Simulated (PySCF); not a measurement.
## Run report: C5H4F2O3, NMR shielding calculation

C5H4F2O3, computed with GIAO PBE0/pcSseg-1 NMR shielding, non-relativistic, gas phase (PySCF 2.14.0).

The geometry comes from this level: GFN2-xTB, MD frame at 1000 fs, 200 K. It belongs to a series of runs on one base structure; here: MD frame at 1000 fs, 200 K. Figures and captions count atoms from 1; the log counts them from 0 in places.

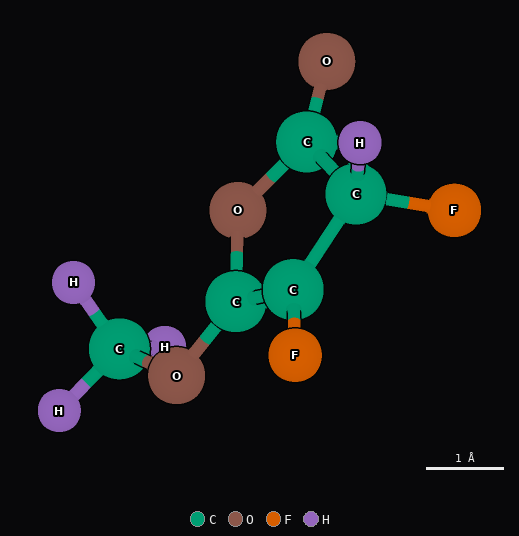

Figure 1. The structure as given in the input (ball-and-stick view, seen at a tilt). Bond lengths as drawn: C–C 1.32 to 1.53 Å, C–F 1.35 to 1.37 Å, C–H 1.07 to 1.12 Å and C–O 1.20 to 1.44 Å.

**The input**
```
{"job": {"kind": "nmr", "xc": "PBE0", "basis": "pcSseg-1", "pop": false}, "charge": 0, "multiplicity": 1}
C     -2.171700    -0.487500    -0.100900
O     -0.927200    -0.397100    -0.809800
C      0.135100    -0.192600    -0.044500
C      1.440500    -0.152100    -0.242400
F      2.068900    -0.510000    -1.409500
C      2.112300     0.354800     0.998500
F      2.477300     1.658500     0.946000
C      0.989100     0.302100     2.030700
O      1.003500     0.580600     3.202300
O     -0.123700    -0.020200     1.331300
H     -2.567300     0.478000     0.238900
H     -2.103900    -1.267800     0.633300
H     -2.836100    -0.968500    -0.868800
H      3.019200    -0.188200     1.336600
```

The first line tells a small driver script what to run in PySCF; the rest is the geometry in Å.

Hardware: 1 CPU thread, shared host.

Launch command:
```bash
OMP_NUM_THREADS=1 python <driver script> task.json out
```

**Log**
```
coarse grid: 13344 points
cycle   1  E = -617.1759932306  dE =  2.057e+00  |g| = 1.154e+00  |ddm| = 3.564e+00
cycle   2  E = -616.4476963859  dE =  7.283e-01  |g| = 2.308e+00  |ddm| = 2.414e+00
cycle   3  E = -617.3938245801  dE = -9.461e-01  |g| = 3.254e-01  |ddm| = 1.816e+00
cycle   4  E = -617.4098152693  dE = -1.599e-02  |g| = 1.431e-01  |ddm| = 2.798e-01
cycle   5  E = -617.4130847236  dE = -3.269e-03  |g| = 2.760e-02  |ddm| = 9.048e-02
cycle   6  E = -617.4132190559  dE = -1.343e-04  |g| = 1.346e-02  |ddm| = 3.231e-02
cycle   7  E = -617.4132588704  dE = -3.981e-05  |g| = 3.003e-03  |ddm| = 1.211e-02
cycle   8  E = -617.4132605305  dE = -1.660e-06  |g| = 1.028e-03  |ddm| = 2.636e-03
final grid: 134360 points
cycle   9  E = -617.5169441476  dE = -2.317e-05  |g| = 1.575e-02  |ddm| = 3.015e-02
cycle  10  E = -617.5168573474  dE =  8.680e-05  |g| = 2.721e-02  |ddm| = 2.643e-02
cycle  11  E = -617.5169853132  dE = -1.280e-04  |g| = 3.177e-03  |ddm| = 1.806e-02
cycle  12  E = -617.5169871945  dE = -1.881e-06  |g| = 4.915e-04  |ddm| = 2.097e-03
cycle  13  E = -617.5169872262  dE = -3.177e-08  |g| = 2.436e-04  |ddm| = 4.772e-04
cycle  14  E = -617.5169872386  dE = -1.241e-08  |g| = 6.563e-05  |ddm| = 2.214e-04
cycle  15  E = -617.5169872395  dE = -9.065e-10  |g| = 1.855e-05  |ddm| = 6.530e-05
```

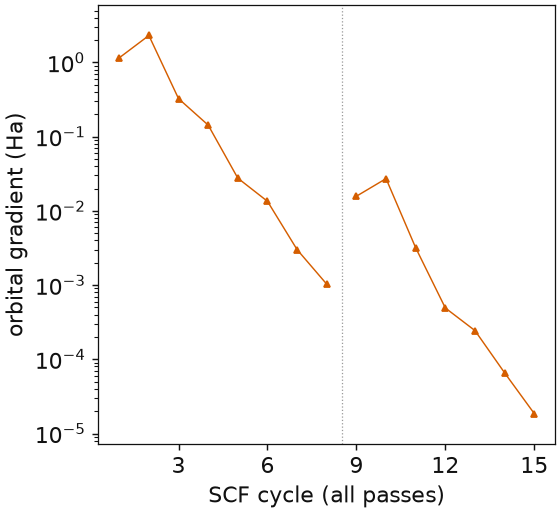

Figure 2. Convergence of the self-consistent field: orbital gradient against the SCF cycle. The dotted line marks the change from a coarse to the final integration grid. The first 8 cycles use a coarse grid, the final grid takes over at cycle 9, and the field converges after 15 cycles in all.

```
converged SCF energy = -617.5169872395

GIAO shielding tensors (ppm)
atom      isotropic    diamagn.    paramagn.     s11        s22        s33       span
  0 C      126.525     242.936    -116.411     98.094    100.423    181.059     82.965
  1 O      240.665     395.770    -155.104    174.913    260.692    286.391    111.478
  2 C       28.542     254.398    -225.856    -51.373     61.608     75.391    126.764
  3 C       56.358     247.189    -190.831      5.425     74.279     89.372     83.947
  4 F      374.964     471.309     -96.344    345.140    351.936    427.817     82.677
  5 C       96.969     248.886    -151.917     70.768    102.911    117.229     46.461
  6 F      378.558     468.810     -90.252    341.918    390.336    403.421     61.502
  7 C       17.549     248.009    -230.460    -90.593     68.315     74.925    165.518
  8 O     -126.772     394.791    -521.563   -434.008   -261.269    314.962    748.970
  9 O       71.330     406.002    -334.672    -82.149    112.366    183.774    265.922
 10 H       27.265      28.000      -0.735     23.652     25.026     33.119      9.467
 11 H       27.707      29.286      -1.580     23.790     26.343     32.987      9.198
 12 H       26.889      26.526       0.363     22.932     25.160     32.573      9.641
 13 H       25.662      26.850      -1.188     22.337     25.615     29.035      6.698
```

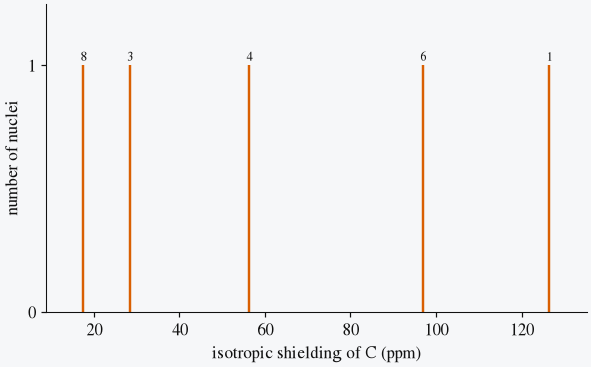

Figure 3. Isotropic shieldings of the carbon nuclei in this fixed geometry, labelled by atom number; shielding grows to the right, so chemical shift grows to the left. The least shielded is C8 (17.5 ppm), the most shielded C1 (126.5 ppm).

**Results in brief**

```csv
quantity,value
outcome,converged
total energy,−617.516987 hartree
HOMO,−7.21 eV
LUMO,−1.58 eV
dipole moment,3.24 D
"isotropic shielding, C",17.5 to 126.5 ppm
"isotropic shielding, O",−126.8 to 240.7 ppm
"isotropic shielding, F",375.0 to 378.6 ppm
"isotropic shielding, H",25.7 to 27.7 ppm
wall time,60 s
peak memory,0.87 GiB
```

Hardware used: one thread of Intel Xeon at 2.5 GHz. The machine was shared with other jobs.
